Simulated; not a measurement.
# Cs on Cu(100): change of the work function, part 2 of 4

Wanted: Δφ(θ) for Cs/Cu(100), starting from the hollow site.

Plane-wave DFT, PBE, built-in PAW.

So far, work function, upper face (eV): step 2 (the clean slab) 4.57.

## (3) Adsorbate added, k-mesh 4×4×1, coverage 0.111 ML

System of this step: Cs/Cu(100). The cell holds 37 atoms: 36 Cu and 1 Cs. Cell: a = 7.658 Å, b = 7.658 Å, c = 26.844 Å, α = 90.0°, β = 90.0°, γ = 90.0°. Vacuum lies along c.

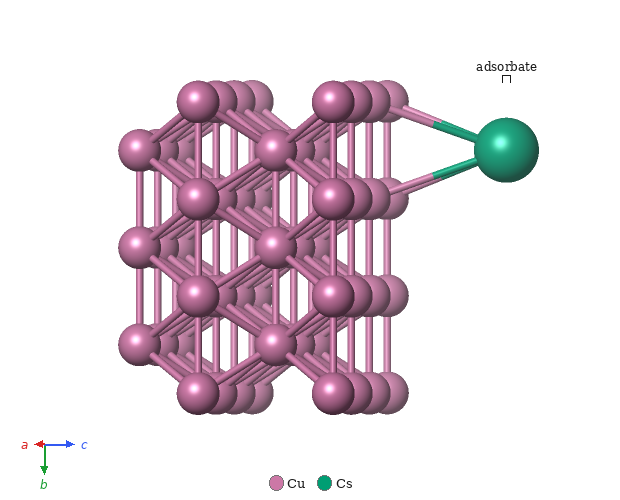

The cell of this step (copper pink, caesium teal). Some periodic images of atoms are drawn too.

The clean slab as it ended is repeated in the plane and the adsorbate is set on one face; the cell's size fixes the coverage, and the k-mesh shrinks with it to keep the sampling density about even. Adsorbate and upper layers relax, since the dipole depends on the height.

input.yaml reads:

```yaml
crystal:
  lattice:
    - [7.6579664403, 0.0, 0.0]
    - [0.0, 7.6579664403, 0.0]
    - [0.0, 0.0, 26.8444187524]
  atoms:
    - { symbol: Cu, position: [0.1666666667, 0.1666666667, 0.3352652215] }
    - { symbol: Cu, position: [0.0, 0.0, 0.4025045243] }
    - { symbol: Cu, position: [0.1666666667, 0.1666666667, 0.4709109197] }
    - { symbol: Cu, position: [0.0, 0.0, 0.5370937468] }
    - { symbol: Cu, position: [0.1666666667, 0.5, 0.3352652215] }
    - { symbol: Cu, position: [0.0, 0.3333333333, 0.4025045243] }
    - { symbol: Cu, position: [0.1666666667, 0.5, 0.4709109197] }
    - { symbol: Cu, position: [0.0, 0.3333333333, 0.5370937468] }
    - { symbol: Cu, position: [0.1666666667, 0.8333333333, 0.3352652215] }
    - { symbol: Cu, position: [0.0, 0.6666666667, 0.4025045243] }
    - { symbol: Cu, position: [0.1666666667, 0.8333333333, 0.4709109197] }
    - { symbol: Cu, position: [0.0, 0.6666666667, 0.5370937468] }
    - { symbol: Cu, position: [0.5, 0.1666666667, 0.3352652215] }
    - { symbol: Cu, position: [0.3333333333, 0.0, 0.4025045243] }
    - { symbol: Cu, position: [0.5, 0.1666666667, 0.4709109197] }
    - { symbol: Cu, position: [0.3333333333, 0.0, 0.5370937468] }
    - { symbol: Cu, position: [0.5, 0.5, 0.3352652215] }
    - { symbol: Cu, position: [0.3333333333, 0.3333333333, 0.4025045243] }
    - { symbol: Cu, position: [0.5, 0.5, 0.4709109197] }
    - { symbol: Cu, position: [0.3333333333, 0.3333333333, 0.5370937468] }
    - { symbol: Cu, position: [0.5, 0.8333333333, 0.3352652215] }
    - { symbol: Cu, position: [0.3333333333, 0.6666666667, 0.4025045243] }
    - { symbol: Cu, position: [0.5, 0.8333333333, 0.4709109197] }
    - { symbol: Cu, position: [0.3333333333, 0.6666666667, 0.5370937468] }
    - { symbol: Cu, position: [0.8333333333, 0.1666666667, 0.3352652215] }
    - { symbol: Cu, position: [0.6666666667, 0.0, 0.4025045243] }
    - { symbol: Cu, position: [0.8333333333, 0.1666666667, 0.4709109197] }
    - { symbol: Cu, position: [0.6666666667, 0.0, 0.5370937468] }
    - { symbol: Cu, position: [0.8333333333, 0.5, 0.3352652215] }
    - { symbol: Cu, position: [0.6666666667, 0.3333333333, 0.4025045243] }
    - { symbol: Cu, position: [0.8333333333, 0.5, 0.4709109197] }
    - { symbol: Cu, position: [0.6666666667, 0.3333333333, 0.5370937468] }
    - { symbol: Cu, position: [0.8333333333, 0.8333333333, 0.3352652215] }
    - { symbol: Cu, position: [0.6666666667, 0.6666666667, 0.4025045243] }
    - { symbol: Cu, position: [0.8333333333, 0.8333333333, 0.4709109197] }
    - { symbol: Cu, position: [0.6666666667, 0.6666666667, 0.5370937468] }
    - { symbol: Cs, position: [0.1666666667, 0.1666666667, 0.6647347785] }
kpoints:
  mp_grid: { grid: [4, 4, 1] }
hamiltonian:
  xc: pbe
scf:
  occupations: { method: fermi_dirac, width: 0.1 }
  convergence: { dr2_threshold: 1.0e-08 }
efield:
  axis: 3
  dipole_correction: true
  ramp_position: 0.97
  ramp_width: 0.06
relax:
  f_tol: 0.02
  max_steps: 60
  constraints:
    - { sites: [0, 1, 4, 5, 8, 9, 12, 13, 16, 17, 20, 21, 24, 25, 28, 29, 32, 33] }
output:
  write_potential: true
  write_density: true
  volumetric_format: npy
```

Launch:

```bash
$ dft run input.yaml --threads 4 --pin off --max-ram 16384MiB --backend cpu --events-out ev --progress --plain --runs-dir out
```

Numbers of over 12 decimals in the logs are rounded to 6 here.

Output:

```text
[...]
Crystal: 37 atoms, lattice volume = 1574.276 Å³
Basis set: ecut = 420 eV, 30749 PW (Γ), exchange–correlation on 108×108×360 points (8 copies of the dense FFT grid, shifted against one another)
Bands: 416, of which v1, the nominal top of the filled ones, is band 347 counted from 1 (346 counted from 0)
Symmetry: 8 space group operations
[...]
k-points: 6 of 16
[...]
SCF iter   1: F=—  HF=-244167.603010 eV  |F-HF|=—  |Δ(HF+E_count)|=         —  Δρ=4.76e-3  dr2=8.75e0  ethr=1.77e-3  p=1.289 e·Å  D=1.48e-1 V/Å  ΔV_dip=-3.98 eV  dr2_dipole=5.67e0  V_vac-E_F(+/−)=0.70/4.68 eV  ⟨swp⟩=8.3  Hψ=10873  notcnv=0  defer=170
[...]
SCF iter  15: F=-244167.326361 eV  HF=-244167.326361 eV  |F-HF|=6.08e-9  |Δ(HF+E_count)|=   5.83e-8  Δρ=1.73e-7  dr2=8.43e-10  ethr=1.44e-12  p=1.046 e·Å  D=1.20e-1 V/Å  ΔV_dip=-3.23 eV  dr2_dipole=2.57e-11  V_vac-E_F(+/−)=1.32/4.55 eV  ⟨swp⟩=9.3  Hψ=15238  notcnv=0
SCF 1 converged in 15 iterations: F = -244167.326361 eV  dr2 = 8.43e-10
[...]
relax step   1: F+E_penalty+E_count = -244167.32636069 eV  Δ(F+E_penalty+E_count) = +0.000e0 eV  max|allowed force component| = 5.773e-1 eV/Å  Δτ_max = 0.0000 Å  (15 SCF iters, accepted)
[...]
SCF iter   9: F=-244167.382692 eV  HF=-244167.382692 eV  |F-HF|=1.02e-8  |Δ(HF+E_count)|=   5.62e-9  Δρ=6.99e-7  dr2=8.22e-9  ethr=1.44e-12  p=1.039 e·Å  D=1.19e-1 V/Å  ΔV_dip=-3.21 eV  dr2_dipole=1.61e-9  V_vac-E_F(+/−)=1.34/4.55 eV  ⟨swp⟩=7.7  Hψ=17504  notcnv=0
SCF 2 converged in 9 iterations: F = -244167.382692 eV  dr2 = 8.22e-9
[...]
relax step   2: F+E_penalty+E_count = -244167.38269227 eV  Δ(F+E_penalty+E_count) = -5.633e-2 eV  max|allowed force component| = 5.015e-1 eV/Å  Δτ_max = 0.1014 Å  (9 SCF iters, accepted)
SCF iter   1: F=—  HF=-244167.466054 eV  |F-HF|=—  |Δ(HF+E_count)|=         —  Δρ=9.75e-4  dr2=2.99e-2  ethr=3.48e-5  p=1.039 e·Å  D=1.19e-1 V/Å  ΔV_dip=-3.21 eV  dr2_dipole=9.13e-3  V_vac-E_F(+/−)=1.35/4.56 eV  ⟨swp⟩=6.3  Hψ=7321  notcnv=0  defer=111
[...]
SCF iter  11: F=-244167.463436 eV  HF=-244167.463436 eV  |F-HF|=1.19e-8  |Δ(HF+E_count)|=   1.64e-8  Δρ=5.13e-7  dr2=3.45e-9  ethr=1.44e-12  p=0.995 e·Å  D=1.14e-1 V/Å  ΔV_dip=-3.07 eV  dr2_dipole=7.72e-14  V_vac-E_F(+/−)=1.48/4.55 eV  ⟨swp⟩=8.7  Hψ=15250  notcnv=0
SCF 3 converged in 11 iterations: F = -244167.463436 eV  dr2 = 3.45e-9
[...]
relax step   3: F+E_penalty+E_count = -244167.46343560 eV  Δ(F+E_penalty+E_count) = -8.074e-2 eV  max|allowed force component| = 2.475e-1 eV/Å  Δτ_max = 0.1971 Å  (11 SCF iters, accepted)
[...]
relax step   4: F+E_penalty+E_count = -244167.48172422 eV  Δ(F+E_penalty+E_count) = -1.829e-2 eV  max|allowed force component| = 8.963e-2 eV/Å  Δτ_max = 0.1947 Å  (11 SCF iters, accepted)
SCF iter   1: F=—  HF=-244167.483374 eV  |F-HF|=—  |Δ(HF+E_count)|=         —  Δρ=2.77e-4  dr2=3.02e-3  ethr=1.57e-6  p=0.933 e·Å  D=1.07e-1 V/Å  ΔV_dip=-2.88 eV  dr2_dipole=1.18e-3  V_vac-E_F(+/−)=1.68/4.56 eV  ⟨swp⟩=6.7  Hψ=7109  notcnv=0  defer=75
[...]
SCF iter   9: F=-244167.483931 eV  HF=-244167.483931 eV  |F-HF|=1.87e-8  |Δ(HF+E_count)|=   5.30e-9  Δρ=3.63e-7  dr2=2.13e-9  ethr=1.44e-12  p=0.949 e·Å  D=1.09e-1 V/Å  ΔV_dip=-2.93 eV  dr2_dipole=1.01e-10  V_vac-E_F(+/−)=1.63/4.56 eV  ⟨swp⟩=9.2  Hψ=16248  notcnv=0
SCF 5 converged in 9 iterations: F = -244167.483931 eV  dr2 = 2.13e-9
relax step   5: F+E_penalty+E_count = -244167.48393054 eV  Δ(F+E_penalty+E_count) = -2.206e-3 eV  max|allowed force component| = 9.243e-3 eV/Å  Δτ_max = 0.0407 Å  (9 SCF iters, accepted)
NSCF: frozen V_eff on 6 k-points
the search or the solves at the SCF's close seem to have found levels that the self-consistency loop had missed (the run counts 4). By its estimate they hold under 1e-12 electrons; where the run keeps them, the occupations were computed again with them
WARN: The input density's exchange-correlation potential varies sharply where the density is thin. Do not read a vacuum level from v_tot or v_xc, or from such a field of the output density. On a cell that repeats whose density bears no net charge and no dipole along the vacuum's axis use v_es (v_loc + v_h of the components); under efield.dipole_correction with no amplitude use v_es + v_field, which holds any external [...]
SCF converged after 9 iterations
Free energy (F): -244167.483931 eV
[...]
Internal energy: -244167.082255 eV  (E = F + TS)
E sigma→0 (E₀):  -244167.283093 eV
Entropy (-TS):   -0.401675 eV (-10.856 meV/atom)
Fermi energy:    2.617829 eV
Dipole field:    D = 0.109119 V/Å  (p = 0.949334 e·Å, saw-weighted, corrected)
Work function:   Φ+ = 1.6284 eV   Φ− = 4.5577 eV
[...]
--- Forces (eV/Å), atoms counted from 1 ---
  atom   1  Cu    -0.00000000     0.00000000     0.11528635
  atom   2  Cu    -0.01602048    -0.01602048    -0.10717806
  atom   3  Cu    -0.00000000     0.00000000     0.00675644
  atom   4  Cu    -0.00191627    -0.00191627    -0.00325148
  atom   5  Cu     0.00000000    -0.00381223     0.11335463
  atom   6  Cu    -0.01602048     0.01602048    -0.10717806
  atom   7  Cu     0.00000000     0.00173658     0.00159317
  atom   8  Cu    -0.00191627     0.00191627    -0.00325148
  atom   9  Cu     0.00000000     0.00381223     0.11335463
  atom  10  Cu    -0.01541658     0.00000000    -0.11477971
  atom  11  Cu     0.00000000    -0.00173658     0.00159317
  atom  12  Cu     0.00129107     0.00000000     0.00346094
  atom  13  Cu    -0.00381223     0.00000000     0.11335463
  atom  14  Cu     0.01602048    -0.01602048    -0.10717806
  atom  15  Cu     0.00173658     0.00000000     0.00159317
  atom  16  Cu     0.00191627    -0.00191627    -0.00325148
  atom  17  Cu    -0.00155127    -0.00155127     0.11199846
  atom  18  Cu     0.01602048     0.01602048    -0.10717806
  atom  19  Cu     0.00283906     0.00283906    -0.00090248
  atom  20  Cu     0.00191627     0.00191627    -0.00325148
  atom  21  Cu    -0.00155127     0.00155127     0.11199846
  atom  22  Cu     0.01541658     0.00000000    -0.11477971
  atom  23  Cu     0.00283906    -0.00283906    -0.00090248
  atom  24  Cu    -0.00129107     0.00000000     0.00346094
  atom  25  Cu     0.00381223     0.00000000     0.11335463
  atom  26  Cu     0.00000000    -0.01541658    -0.11477971
  atom  27  Cu    -0.00173658     0.00000000     0.00159317
  atom  28  Cu     0.00000000     0.00129107     0.00346094
  atom  29  Cu     0.00155127    -0.00155127     0.11199846
  atom  30  Cu     0.00000000     0.01541658    -0.11477971
  atom  31  Cu    -0.00283906     0.00283906    -0.00090248
  atom  32  Cu     0.00000000    -0.00129107     0.00346094
  atom  33  Cu     0.00155127     0.00155127     0.11199846
  atom  34  Cu    -0.00000000     0.00000000    -0.13486179
  atom  35  Cu    -0.00283906    -0.00283906    -0.00090248
  atom  36  Cu    -0.00000000     0.00000000     0.00482345
  atom  37  Cs     0.00000000     0.00000000    -0.00924315
  max |Σ_I F_I| component: 5.68e-5 eV/Å
--- Band table (eV; the first three rows and the last of 6) ---
  k-point 0: bands = [... 343 lower, 1.8692, 2.0559, 2.0559, 2.0876, 2.0957, 2.7496, 2.7496, 2.7569, ... 65 higher]
  k-point 1: bands = [... 343 lower, 1.9802, 2.1728, 2.3161, 2.3500, 2.4234, 2.4291, 2.7261, 3.4458, ... 65 higher]
  k-point 2: bands = [... 343 lower, 2.2778, 2.4959, 2.5855, 2.7721, 2.8359, 2.8708, 2.9289, 2.9355, ... 65 higher]
  k-point 5: bands = [... 343 lower, 2.8460, 2.8472, 2.8547, 2.8584, 2.8584, 3.4686, 3.4802, 3.4901, ... 65 higher]
--- Relaxed structure (5 steps of the walk, 5 accepted, 0 SCFs on fresh bases) ---
  F+E_penalty+E_count = -244167.48393054 eV   max|allowed force component| = 9.243e-3 eV/Å
  atoms:
    - { symbol: Cu, position: [0.166667, 0.166667, 0.3352652215] }
    - { symbol: Cu, position: [1.6666659794015235e-11, 1.6666659794015235e-11, 0.4025045243] }
    - { symbol: Cu, position: [0.166667, 0.166667, 0.470270] }
    - { symbol: Cu, position: [-0.000436631, -0.000436631, 0.536525] }
    - { symbol: Cu, position: [0.166667, 0.500000, 0.3352652215] }
    - { symbol: Cu, position: [1.6666659794015235e-11, 0.333333, 0.4025045243] }
    - { symbol: Cu, position: [0.166667, 0.500849, 0.470719] }
    - { symbol: Cu, position: [-0.000436631, 0.333770, 0.536525] }
    - { symbol: Cu, position: [0.166667, 0.833333, 0.3352652215] }
    - { symbol: Cu, position: [1.6666659794015235e-11, 0.666667, 0.4025045243] }
    - { symbol: Cu, position: [0.166667, 0.832485, 0.470719] }
    - { symbol: Cu, position: [0.00026559, 0.666667, 0.538006] }
    - { symbol: Cu, position: [0.500000, 0.166667, 0.3352652215] }
    - { symbol: Cu, position: [0.333333, 1.6666659794015235e-11, 0.4025045243] }
    - { symbol: Cu, position: [0.500849, 0.166667, 0.470719] }
    - { symbol: Cu, position: [0.333770, -0.000436631, 0.536525] }
    - { symbol: Cu, position: [0.500000, 0.500000, 0.3352652215] }
    - { symbol: Cu, position: [0.333333, 0.333333, 0.4025045243] }
    - { symbol: Cu, position: [0.500564, 0.500564, 0.470958] }
    - { symbol: Cu, position: [0.333770, 0.333770, 0.536525] }
    - { symbol: Cu, position: [0.500000, 0.833333, 0.3352652215] }
    - { symbol: Cu, position: [0.333333, 0.666667, 0.4025045243] }
    - { symbol: Cu, position: [0.500564, 0.832770, 0.470958] }
    - { symbol: Cu, position: [0.333068, 0.666667, 0.538006] }
    - { symbol: Cu, position: [0.833333, 0.166667, 0.3352652215] }
    - { symbol: Cu, position: [0.666667, 1.6666659794015235e-11, 0.4025045243] }
    - { symbol: Cu, position: [0.832485, 0.166667, 0.470719] }
    - { symbol: Cu, position: [0.666667, 0.00026559, 0.538006] }
    - { symbol: Cu, position: [0.833333, 0.500000, 0.3352652215] }
    - { symbol: Cu, position: [0.666667, 0.333333, 0.4025045243] }
    - { symbol: Cu, position: [0.832770, 0.500564, 0.470958] }
    - { symbol: Cu, position: [0.666667, 0.333068, 0.538006] }
    - { symbol: Cu, position: [0.833333, 0.833333, 0.3352652215] }
    - { symbol: Cu, position: [0.666667, 0.666667, 0.4025045243] }
    - { symbol: Cu, position: [0.832770, 0.832770, 0.470958] }
    - { symbol: Cu, position: [0.666667, 0.666667, 0.537817] }
    - { symbol: Cs, position: [0.166667, 0.166667, 0.647877] }
```

Elapsed: 28 min, on 4 threads of Arm Neoverse N1, shared host; peak memory 12 GiB.

Step by step:

| step | energy less that of the first step (eV) | largest force component (eV/Å) |
| --- | --- | --- |
| 1 | 0.0000 | 0.5773 |
| 2 | -0.0563 | 0.5015 |
| 3 | -0.1371 | 0.2475 |
| 4 | -0.1554 | 0.0896 |
| 5 | -0.1576 | 0.0092 |

Forces are held to the 8 operations that the run works with; a distortion that breaks them can't arise in this run.

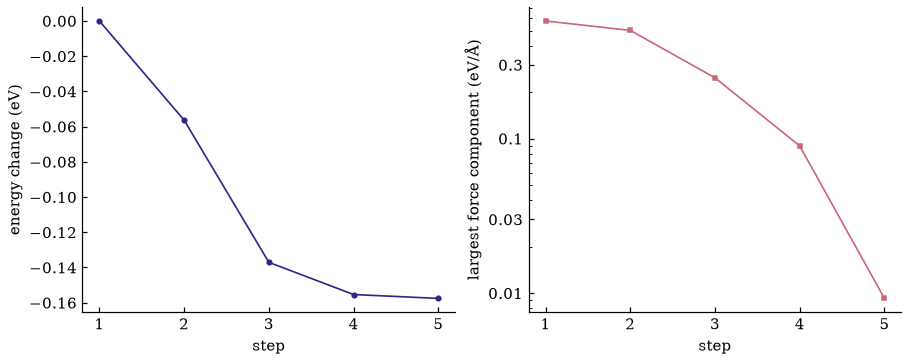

Energy and largest force along the relaxation.

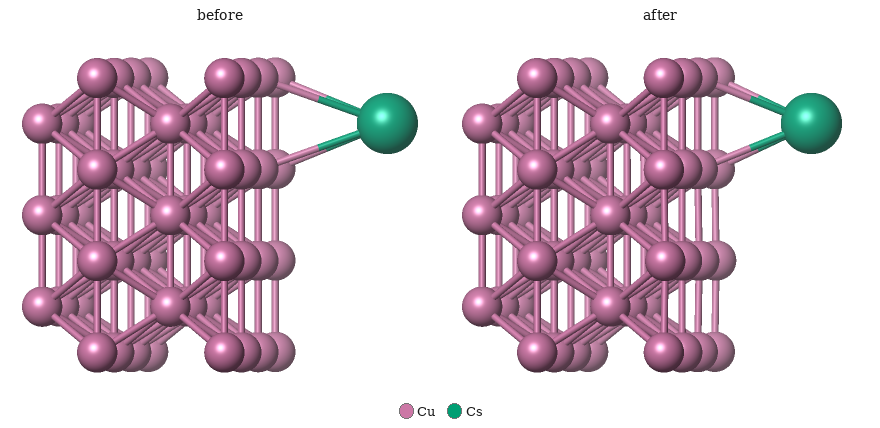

Before and after, at one scale.

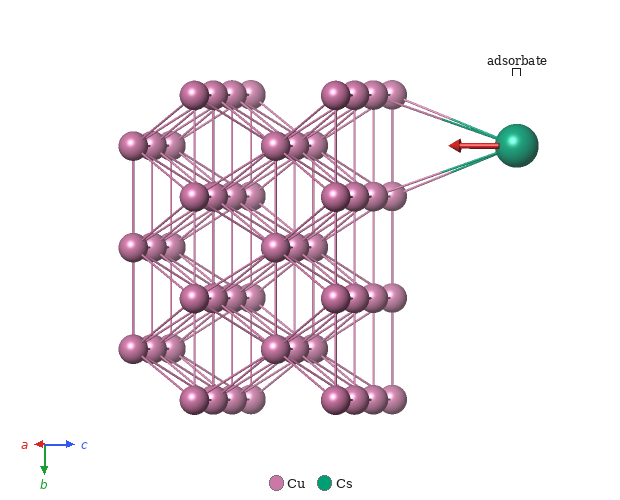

Displacements in the relaxation, exaggerated; the longest in the cell stands for 0.45 Å. Some periodic images of atoms are drawn too.

The atoms that moved most (Å):

| atom | dx | dy | dz | length |
| --- | --- | --- | --- | --- |
| Cs37 | 0.000 | 0.000 | -0.453 | 0.453 |
| Cu32 | 0.000 | -0.002 | 0.024 | 0.025 |
| Cu24 | -0.002 | 0.000 | 0.024 | 0.025 |
| Cu12 | 0.002 | 0.000 | 0.024 | 0.025 |
| Cu28 | 0.000 | 0.002 | 0.024 | 0.025 |
| Cu36 | 0.000 | 0.000 | 0.019 | 0.019 |
| Cu3 | 0.000 | 0.000 | -0.017 | 0.017 |
| Cu20 | 0.003 | 0.003 | -0.015 | 0.016 |

Final coordinates:

```xyz
37
Lattice="7.6580 0.0000 0.0000 0.0000 7.6580 0.0000 0.0000 0.0000 26.8444" Properties=species:S:1:pos:R:3
Cu    1.2763    1.2763    9.0000
Cu    0.0000    0.0000   10.8050
Cu    1.2763    1.2763   12.6241
Cu   -0.0033   -0.0033   14.4027
Cu    1.2763    3.8290    9.0000
Cu    0.0000    2.5527   10.8050
Cu    1.2763    3.8355   12.6362
Cu   -0.0033    2.5560   14.4027
Cu    1.2763    6.3816    9.0000
Cu    0.0000    5.1053   10.8050
Cu    1.2763    6.3751   12.6362
Cu    0.0020    5.1053   14.4425
Cu    3.8290    1.2763    9.0000
Cu    2.5527    0.0000   10.8050
Cu    3.8355    1.2763   12.6362
Cu    2.5560   -0.0033   14.4027
Cu    3.8290    3.8290    9.0000
Cu    2.5527    2.5527   10.8050
Cu    3.8333    3.8333   12.6426
Cu    2.5560    2.5560   14.4027
Cu    3.8290    6.3816    9.0000
Cu    2.5527    5.1053   10.8050
Cu    3.8333    6.3773   12.6426
Cu    2.5506    5.1053   14.4425
Cu    6.3816    1.2763    9.0000
Cu    5.1053    0.0000   10.8050
Cu    6.3751    1.2763   12.6362
Cu    5.1053    0.0020   14.4425
Cu    6.3816    3.8290    9.0000
Cu    5.1053    2.5527   10.8050
Cu    6.3773    3.8333   12.6426
Cu    5.1053    2.5506   14.4425
Cu    6.3816    6.3816    9.0000
Cu    5.1053    5.1053   10.8050
Cu    6.3773    6.3773   12.6426
Cu    5.1053    5.1053   14.4374
Cs    1.2763    1.2763   17.3919
```

This step gave:

- energy at zero smearing: -244167.2831 eV
- work function, upper face: 1.628 eV
- work function, lower face: 4.558 eV
- dipole along the normal: 0.9493 e·Å
- step between the vacuum levels: -2.929 eV

Running mean over 1.805 Å of the planar mean; the ramp of the sawtooth is left out. Electron's electrostatic potential energy less the Fermi level against z:

| z (Å) | electron's electrostatic potential energy less the Fermi level (eV) |
| --- | --- |
| 4 | 4.56 |
| 6 | 4.52 |
| 8 | -1.46 |
| 10 | -8.73 |
| 12 | -8.60 |
| 14 | -8.76 |
| 16 | 1.80 |
| 18 | 0.545 |
| 20 | 1.60 |
| 22 | 1.63 |

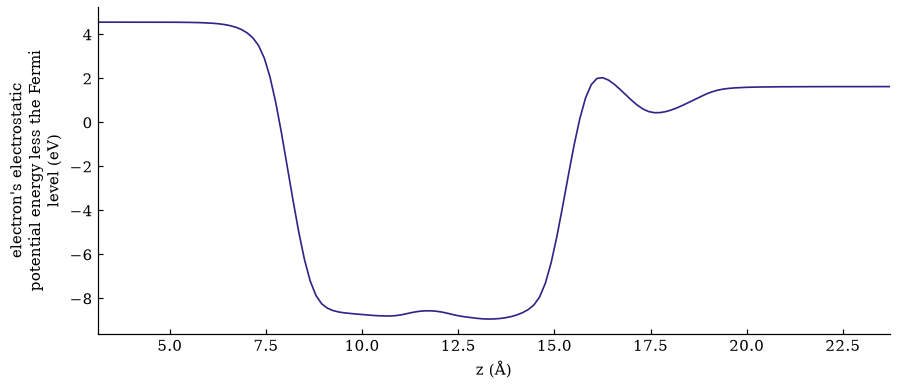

Electron's electrostatic potential energy less the Fermi level, plotted against z.

The relaxation took 5 steps and lowered the energy by 0.16 eV; the largest force on the free atoms ends at 0.0092 eV/Å.

The covered face has 1.63 eV, -2.94 eV against the clean one; the bare back face has moved by -0.02 eV, a measure of how thin the slab is.

(Part 2 of 4 ends here.)

[Logs are printed without paths, hosts, clocks, repeated set-up lines and the standing remarks that a program may print on its own settings, such as how far it seeks lower states.]

[Hosts, paths, dates, database ids (printed as entryN), source tags and the programs' standing remarks are cut or masked in the printed files.]

[Maps of the electrostatic potential energy from the program leave out the sawtooth potential of an applied field or a dipole correction, so their vacuum need not be flat; planar profiles and work functions include it.]
